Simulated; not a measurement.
**ClF₂OTa: an energy map over angle O1–Ta2–F3 and angle F4–Ta2–Cl5**

A grid of calculations on ClF2OTa, SMILES [O]=[Ta]([F])([F])[Cl], to see where the energy is lowest and how it rises around there.

Method: RKS r2SCAN-D4/def2-SVP; program: unnamed code.

**1. The system as given**

SMILES `[O]=[Ta]([F])([F])[Cl]`, 5 atoms, charge 0, spin multiplicity 1.

Atoms are counted from 1 here; the program's logs count them from 0.

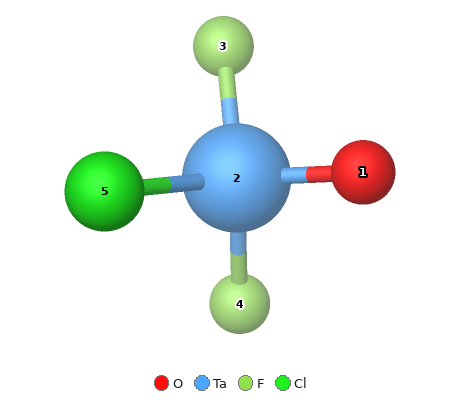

The starting geometry (colours as in the key); atoms are numbered from 1 in the order of the file.

Geometry (Å):

```tsv
atom	x (Å)	y (Å)	z (Å)
O1	-0.3886	-0.2072	1.6638
Ta2	0.0078	-0.0943	-0.0123
F3	1.6343	-1.0176	-0.2371
F4	-1.4089	-0.9087	-0.9496
Cl5	0.2053	2.1542	-0.5062
```

This geometry comes from a loose relaxation at PBE in a small basis, which is not shown.

**2. The minimum at this level**

Contents of input.yaml:

```yaml
crystal:
  periodic: [false, false, false]
  atoms:
    - { symbol: O, position_ang: [-0.388621, -0.20721, 1.663844] }
    - { symbol: Ta, position_ang: [0.007836, -0.094296, -0.01235] }
    - { symbol: F, position_ang: [1.634319, -1.017609, -0.237107] }
    - { symbol: F, position_ang: [-1.408923, -0.908745, -0.949595] }
    - { symbol: Cl, position_ang: [0.205289, 2.15416, -0.506192] }
basis:
  gaussian: { orbitals: def2-SVP }
hamiltonian:
  xc: r2scan
  dispersion: d4
output:
  forces: true
relax:
  f_tol: 0.003
  max_steps: 120
```

Command:

```bash
$ dft run input.yaml --threads 1 --pin off --max-ram 2560MiB --backend cpu --events-out ev --progress --plain --runs-dir out
```

The program printed (excerpt; [...] marks lines left out):

```text
Warning: RAYON_NUM_THREADS=1 ignored (pool sized by the plan → 1); use --threads N
[...]
Functional definition: r2SCAN
[...]
938 factors; their error is unknown
[...]
mean field -21549.76959175 eV, -791.9394255382 hartree, gradient 1.0e-5 eV, S^2 0.000000; 0 other end points of the search recorded, 0 dependent functions left out
[...]
reference -21549.76961283 eV, -791.9394263132 hartree; 28, 28 occupied and 64, 64 virtual orbitals, 938 factors
relax step   1: F+E_penalty+E_count = -21549.79722792 eV  Δ(F+E_penalty+E_count) = +0.000e0 eV  max|allowed force component| = 5.697e-1 eV/Å  Δτ_max = 0.0000 Å  (32 SCF iters, accepted)
[...]
relax step   4: F+E_penalty+E_count = -21549.80358740 eV  Δ(F+E_penalty+E_count) = -4.826e-5 eV  max|allowed force component| = 4.913e-3 eV/Å  Δτ_max = 0.0026 Å  (33 SCF iters, accepted)
[...]
relax step   5: F+E_penalty+E_count = -21549.80358892 eV  Δ(F+E_penalty+E_count) = -1.517e-6 eV  max|allowed force component| = 3.830e-4 eV/Å  Δτ_max = 0.0005 Å  (36 SCF iters, accepted)
938 factors; their error is unknown
[...]
mean field -21549.77588314 eV, -791.9396567427 hartree, gradient 1.2e-5 eV, S^2 0.000000; 1 other end points of the search recorded, 0 dependent functions left out
[...]
reference -21549.77590421 eV, -791.9396575168 hartree; 28, 28 occupied and 64, 64 virtual orbitals, 938 factors
Total energy: -21549.80360998 eV, -791.9406756854 hartree
Atom 0 at    -0.387609    -0.211900     1.659134 Å, force     0.000045     0.000006    -0.000188 eV/Å
Atom 1 at     0.006848    -0.093585    -0.007048 Å, force    -0.000091     0.000095     0.000383 eV/Å
Atom 2 at     1.624437    -1.012333    -0.237700 Å, force     0.000082    -0.000096    -0.000064 eV/Å
Atom 3 at    -1.399202    -0.903332    -0.945786 Å, force    -0.000050    -0.000093    -0.000094 eV/Å
Atom 4 at     0.205426     2.147449    -0.510001 Å, force     0.000014     0.000088    -0.000037 eV/Å
Dipole moment:     0.079828     0.034951    -0.335506 e Å
```

It took 77 s on 1 thread of Arm Neoverse N1, shared host; peak memory 0.16 GiB.

Along the way:

```tsv
step	energy from step 1 (eV)	largest force component (eV/Å)
1	0.0000	0.5697
2	-0.0060	0.0847
3	-0.0063	0.0186
4	-0.0064	0.0049
5	-0.0064	0.0004
```

Distances of close pairs at the start and the end, largest changes first:

```tsv
bond	before (Å)	after (Å)	change (Å)
O1–Ta2	1.726	1.716	-0.010
Ta2–F4	1.884	1.875	-0.009
Ta2–F3	1.884	1.875	-0.009
Ta2–Cl5	2.311	2.305	-0.005
```

**3. Plan of the scan**

- angle O1–Ta2–F3: 7 values from 71.5 to 141.5 °
- angle F4–Ta2–Cl5: 7 values from 77.0 to 147.0 °

Nothing else is relaxed (all other coordinates rigid). Energies count from the relaxed molecule at the same level. Points are written as (first, second).

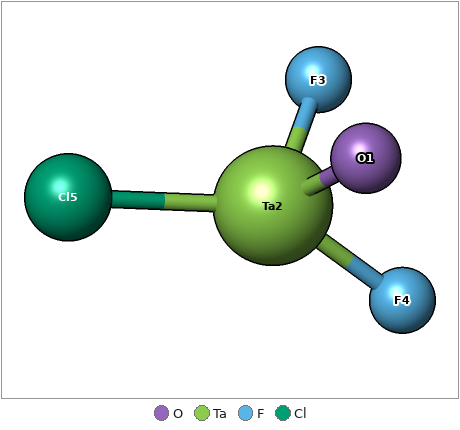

The geometry at (94.8°, 147.0°).

Of the runs on the grid, 3 are shown in the steps below; the others differ only in the two coordinates.

**4. The run at (106.5°, 112.0°)**

Contents of input.yaml:

```yaml
crystal:
  periodic: [false, false, false]
  atoms:
    - { symbol: O, position_ang: [-0.38765, -0.211873, 1.659126] }
    - { symbol: Ta, position_ang: [0.006848, -0.093585, -0.007048] }
    - { symbol: F, position_ang: [1.624437, -1.012333, -0.2377] }
    - { symbol: F, position_ang: [-1.399487, -0.902149, -0.946378] }
    - { symbol: Cl, position_ang: [0.205426, 2.147449, -0.510001] }
basis:
  gaussian: { orbitals: def2-SVP }
hamiltonian:
  xc: r2scan
  dispersion: d4
output:
  forces: true
```

Command:

```bash
$ dft run input.yaml --threads 1 --pin off --max-ram 2560MiB --backend cpu --events-out ev --progress --plain --runs-dir out
```

The program printed (excerpt; [...] marks lines left out):

```text
Warning: RAYON_NUM_THREADS=1 ignored (pool sized by the plan → 1); use --threads N
[...]
[... 1 set-up line as earlier in the session ...]
[...]
938 factors; their error is unknown
[...]
mean field -21549.77588178 eV, -791.9396566928 hartree, gradient 5.4e-5 eV, S^2 0.000000; 0 other end points of the search recorded, 0 dependent functions left out
[...]
reference -21549.77590285 eV, -791.9396574669 hartree; 28, 28 occupied and 64, 64 virtual orbitals, 938 factors
Total energy: -21549.80360913 eV, -791.9406756541 hartree
Atom 0 at    -0.387650    -0.211873     1.659126 Å, force    -0.000757    -0.000600     0.000099 eV/Å
Atom 1 at     0.006848    -0.093585    -0.007048 Å, force     0.000097     0.003096    -0.001014 eV/Å
Atom 2 at     1.624437    -1.012333    -0.237700 Å, force     0.000236    -0.000743    -0.000303 eV/Å
Atom 3 at    -1.399487    -0.902149    -0.946378 Å, force    -0.000066    -0.001458     0.000756 eV/Å
Atom 4 at     0.205426     2.147449    -0.510001 Å, force     0.000491    -0.000296     0.000462 eV/Å
Dipole moment:     0.079964     0.034562    -0.335343 e Å
```

It took 13 s on 1 thread of Arm Neoverse N1, shared host; peak memory 0.15 GiB.

On the map this point reads 0.00 eV.

**5. Point (94.8°, 147.0°)**

Contents of input.yaml:

```yaml
crystal:
  periodic: [false, false, false]
  atoms:
    - { symbol: O, position_ang: [-0.089911, -0.394432, 1.679927] }
    - { symbol: Ta, position_ang: [0.006848, -0.093585, -0.007048] }
    - { symbol: F, position_ang: [1.624437, -1.012333, -0.2377] }
    - { symbol: F, position_ang: [-0.919139, -1.695825, -0.305827] }
    - { symbol: Cl, position_ang: [0.205426, 2.147449, -0.510001] }
basis:
  gaussian: { orbitals: def2-SVP }
hamiltonian:
  xc: r2scan
  dispersion: d4
output:
  forces: true
```

Command:

```bash
$ dft run input.yaml --threads 1 --pin off --max-ram 2560MiB --backend cpu --events-out ev --progress --plain --runs-dir out
```

The program printed (excerpt; [...] marks lines left out):

```text
Warning: RAYON_NUM_THREADS=1 ignored (pool sized by the plan → 1); use --threads N
[...]
[... 1 set-up line as earlier in the session ...]
[...]
938 factors; their error is unknown
[...]
mean field -21548.79187739 eV, -791.9034951983 hartree, gradient 1.5e-5 eV, S^2 0.000000; 0 other end points of the search recorded, 0 dependent functions left out
[...]
reference -21548.79189735 eV, -791.9034959318 hartree; 28, 28 occupied and 64, 64 virtual orbitals, 938 factors
Total energy: -21548.81910727 eV, -791.9044958781 hartree
Atom 0 at    -0.089911    -0.394432     1.679927 Å, force    -0.002703     1.644483     0.116245 eV/Å
Atom 1 at     0.006848    -0.093585    -0.007048 Å, force     1.288656    -3.410409     2.056278 eV/Å
Atom 2 at     1.624437    -1.012333    -0.237700 Å, force     0.093508     0.870121    -0.507863 eV/Å
Atom 3 at    -0.919139    -1.695825    -0.305827 Å, force    -1.135834     0.211160    -1.421967 eV/Å
Atom 4 at     0.205426     2.147449    -0.510001 Å, force    -0.243627     0.684645    -0.242694 eV/Å
Dipole moment:    -0.269828     0.316394    -0.518547 e Å
```

Wall time 12 s (1 thread of Arm Neoverse N1, shared host); peak memory 0.15 GiB.

That is 0.98 eV from the zero.

**6. Grid point (118.2°, 147.0°)**

input.yaml: that of step 5 with these lines changed.

```diff
@@ -3,3 +3,3 @@
   atoms:
-    - { symbol: O, position_ang: [-0.089911, -0.394432, 1.679927] }
+    - { symbol: O, position_ang: [-0.668996, -0.024398, 1.569088] }
     - { symbol: Ta, position_ang: [0.006848, -0.093585, -0.007048] }
```

Command:

```bash
$ dft run input.yaml --threads 1 --pin off --max-ram 2560MiB --backend cpu --events-out ev --progress --plain --runs-dir out
```

The program printed (excerpt; [...] marks lines left out):

```text
Warning: RAYON_NUM_THREADS=1 ignored (pool sized by the plan → 1); use --threads N
[...]
[... 1 set-up line as earlier in the session ...]
[...]
938 factors; their error is unknown
[...]
mean field -21548.79017658 eV, -791.9034326948 hartree, gradient 2.2e-5 eV, S^2 0.000000; 0 other end points of the search recorded, 0 dependent functions left out
[...]
reference -21548.79019683 eV, -791.9034334389 hartree; 28, 28 occupied and 64, 64 virtual orbitals, 938 factors
Total energy: -21548.81753079 eV, -791.9044379435 hartree
Atom 0 at    -0.668996    -0.024398     1.569088 Å, force     1.095424     0.497939     0.458145 eV/Å
Atom 1 at     0.006848    -0.093585    -0.007048 Å, force    -0.772813    -1.410631     1.033452 eV/Å
Atom 2 at     1.624437    -1.012333    -0.237700 Å, force     0.537771     0.433003     0.594546 eV/Å
Atom 3 at    -0.919139    -1.695825    -0.305827 Å, force    -0.709437     0.070264    -1.469499 eV/Å
Atom 4 at     0.205426     2.147449    -0.510001 Å, force    -0.150944     0.409425    -0.616644 eV/Å
Dipole moment:     0.004574     0.178160    -0.480890 e Å
```

It took 12 s on 1 thread of Arm Neoverse N1, shared host; peak memory 0.15 GiB.

On the map this point reads 0.99 eV.

**7. The map**

49 points were computed. Energies in eV, from the relaxed molecule at the same level:

```
angle F4–Ta2–Cl5 (°) ↓, angle O1–Ta2–F3 (°) →  71.5  83.2  94.8  106.5  118.2  129.8  141.5
                                        147.0  2.57  1.48  0.98   0.85   0.99   1.36   1.96
                                        135.4  2.06  0.96  0.48   0.37   0.54   0.96   1.64
                                        123.7  1.84  0.72  0.22   0.09   0.26   0.71   1.44
                                        112.0  1.86  0.71  0.16   0.00   0.15   0.60   1.37
                                        100.4  2.09  0.89  0.30   0.09   0.20   0.64   1.43
                                         88.7  2.53  1.28  0.63   0.37   0.45   0.87   1.67
                                         77.0  3.25  1.95  1.25   0.95   1.00   1.39   2.20
```

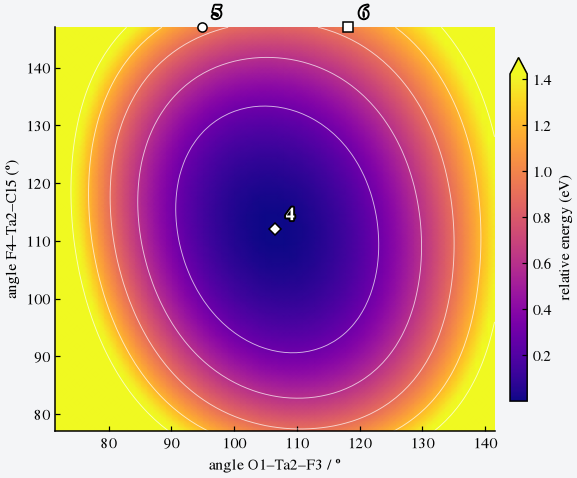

The map; numbers mark the steps of this session that print a point's run. In the figure: a smooth colour map, one colour for all values above the top of the scale.

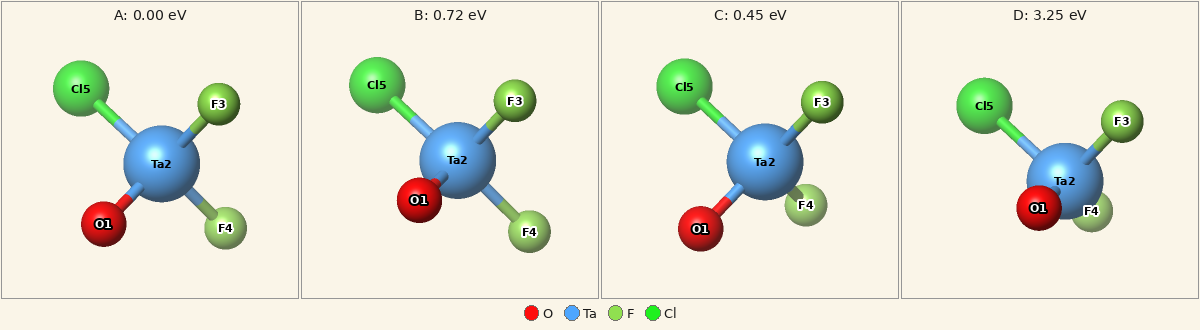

Structures on the grid, at one scale: A at (106.5°, 112.0°); B at (83.2°, 123.7°); C at (118.2°, 88.7°); D at (71.5°, 77.0°).

The dipole moment (D) at each point:

| angle F4–Ta2–Cl5 (°) ↓, angle O1–Ta2–F3 (°) → | 71.5 | 83.2 | 94.8 | 106.5 | 118.2 | 129.8 | 141.5 |
| --- | --- | --- | --- | --- | --- | --- | --- |
| 147.0 | 3.87 | 3.54 | 3.19 | 2.83 | 2.46 | 2.10 | 1.76 |
| 135.4 | 3.37 | 3.03 | 2.69 | 2.37 | 2.09 | 1.88 | 1.77 |
| 123.7 | 2.87 | 2.52 | 2.21 | 1.97 | 1.83 | 1.81 | 1.92 |
| 112.0 | 2.39 | 2.03 | 1.78 | 1.66 | 1.71 | 1.88 | 2.15 |
| 100.4 | 1.99 | 1.66 | 1.50 | 1.56 | 1.77 | 2.08 | 2.44 |
| 88.7 | 1.83 | 1.58 | 1.55 | 1.74 | 2.04 | 2.40 | 2.79 |
| 77.0 | 2.08 | 1.95 | 2.01 | 2.22 | 2.52 | 2.86 | 3.22 |

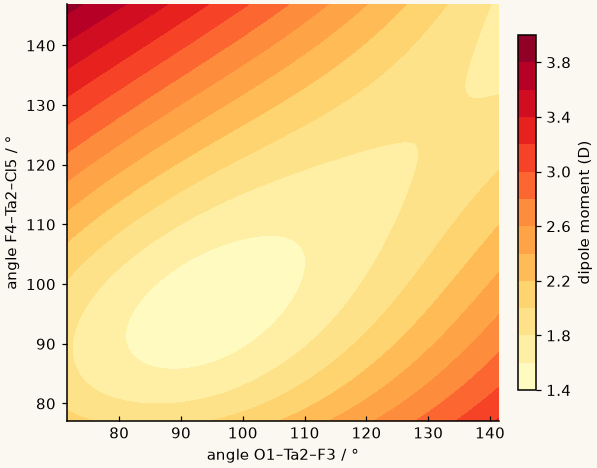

The dipole moment over the grid. In the figure: filled contours.

**8. Outcome**

```
               quantity                                                                         value
           lowest point                                                     (106.5°, 112.0°), 0.00 eV
 highest computed point                                      (71.5°, 77.0°), 3.25 eV above the lowest
      dipole moment (D)  1.50 at (94.8°, 100.4°) to 3.87 at (71.5°, 147.0°); 1.66 at the lowest point
time for the whole task                                               15 min on 1 thread, shared host
```

In words: The lowest computed point is at (106.5°, 112.0°), 0.00 eV from the relaxed molecule at the same level. The grid shows no other well, apart from its symmetry copies. The highest computed point, (71.5°, 77.0°), lies 3.25 eV above the lowest. Round the minimum the valley is somewhat tilted: raising angle O1–Ta2–F3 shifts the best value of angle F4–Ta2–Cl5 downwards (coupling k₁₂/√(k₁₁k₂₂) about 0.2).
